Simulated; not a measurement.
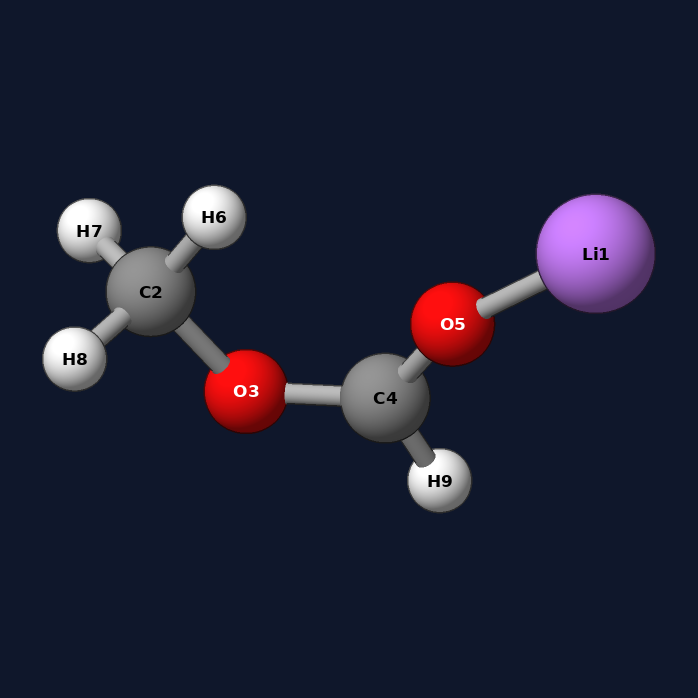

The questions are on Mulliken charges. The species has charge +1 and is a spin singlet. Computed geometry: PBE-D4/def2-SVP optimisation. No frequency run is at hand to confirm it as a minimum. Method: RKS PBE-D4/def2-SVP.

**Which atom carries the highest charge (most positive or least negative)?**

Li1 (0.82 e).

**And the lowest?**

O5 (−0.39 e).

List the Mulliken charges.

| atom | value (e) |
| --- | --- |
| Li1 | 0.82 |
| C2 | 0.07 |
| O3 | −0.18 |
| C4 | 0.29 |
| O5 | −0.39 |
| H6 | 0.07 |
| H7 | 0.11 |
| H8 | 0.11 |
| H9 | 0.10 |

Mulliken values depend strongly on the basis set and can even reverse the polarity of a bond.

Timing: a run of the calculation behind this (9 atoms in its input) took 7 s on 4 threads of Arm Neoverse V1. The host was shared with other jobs. The program was a development build.
